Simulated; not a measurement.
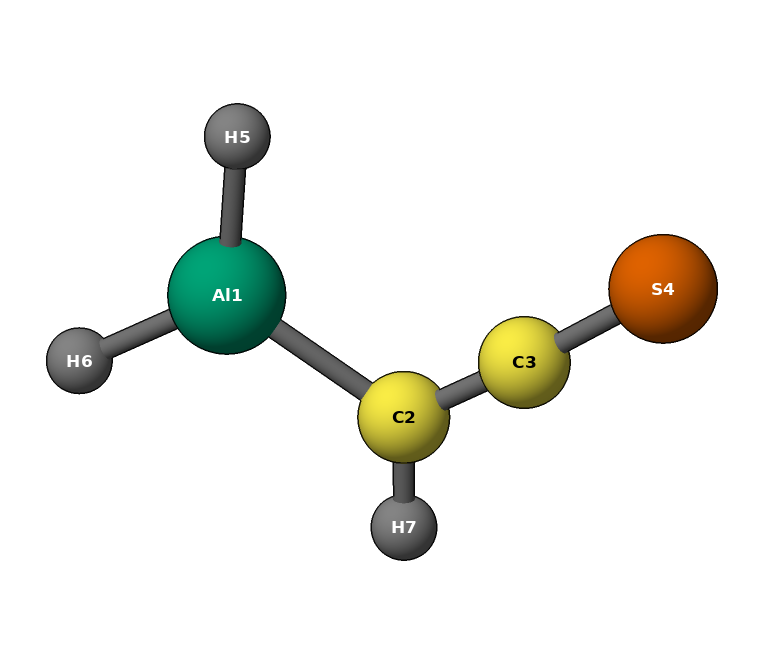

The questions are on Mulliken charges. The geometry was computed by an optimisation with PBE0-D4/def2-TZVP. No frequency run is at hand to confirm it as a minimum. Properties computed with RKS PBE0-D4/def2-TZVP.

Give the Mulliken charges atom by atom.

```csv
atom,value (e)
Al1,0.38
C2,−0.36
C3,0.08
S4,−0.10
H5,−0.08
H6,−0.09
H7,0.18
```

Mulliken values depend strongly on the basis set and can even reverse the polarity of a bond.

Timing: the PBE0-D4/def2-TZVP run behind this (7 atoms in its input) needed 21 s of wall time on 2 threads of Arm Neoverse V2. The host was shared with other jobs. The program was a development build.
